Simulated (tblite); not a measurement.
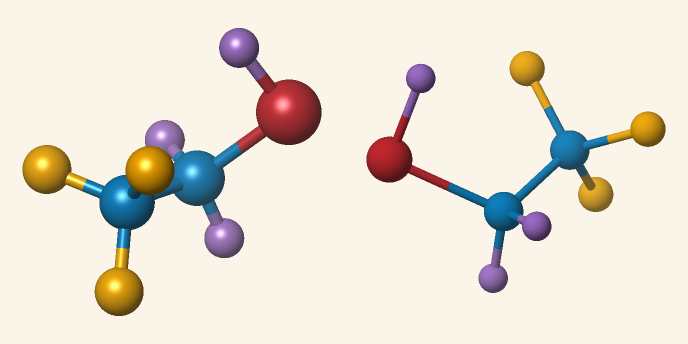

Both panels show the same species. Colours: fluorine orange, carbon blue, sulfur red, hydrogen purple.

Geometry: a distorted geometry made from a computed force field or distance geometry start structure, not a minimum.

**Count the atoms of each element.**

C₂H₃F₃S, 9 atoms: 2 carbon, 3 hydrogen, 3 fluorine and 1 sulfur.

**Describe its rings.**

It has no ring.

**Give a SMILES string for it.**

FC(F)(F)CS

**Count the bonded pairs by element.**

3 C–F, 2 C–H, 1 C–C, 1 C–S, 1 S–H.

**Name some functional groups or characteristic bonds that it holds.**

Among them: thiol, C–F bond.

Time and hardware: the GFN2-xTB geometry optimisation behind this (9 atoms in its input) took 0.16 s (wall time) on one thread of Arm Neoverse V2, with a peak memory of 0.18 GiB. The host was shared, so the time is rough.
